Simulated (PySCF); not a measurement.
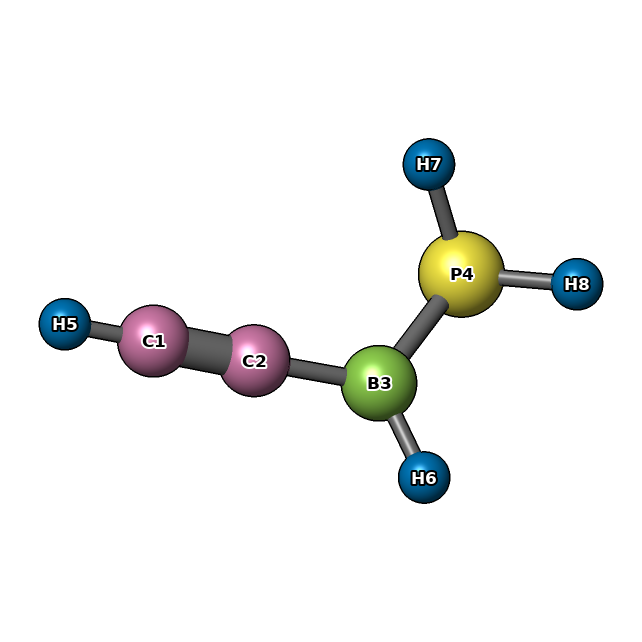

The thickness of each stick grows with its Mayer bond order. Computed geometry: PBE0-D3(BJ)/def2-SVP optimisation. No frequency run is at hand to confirm it as a minimum. Computed with PBE0/STO-3G (PySCF 2.14.0).

List the Mayer bond orders of C1–C2, C1–H5, C2–B3, B3–P4, B3–H6, P4–H7, P4–H8.

| bond | Mayer order | length (Å) |
| --- | --- | --- |
| C1–C2 | 2.81 | 1.220 |
| C1–H5 | 0.98 | 1.076 |
| C2–B3 | 1.11 | 1.510 |
| B3–P4 | 1.23 | 1.879 |
| B3–H6 | 0.96 | 1.208 |
| P4–H7 | 0.94 | 1.420 |
| P4–H8 | 0.94 | 1.420 |

The PBE0/STO-3G NMR shielding run behind this (8 atoms in its input) took 1.3 s (wall time) on one thread of Arm Neoverse V2, with a peak memory of 0.45 GiB. The host was shared with other jobs, which can slow a run.
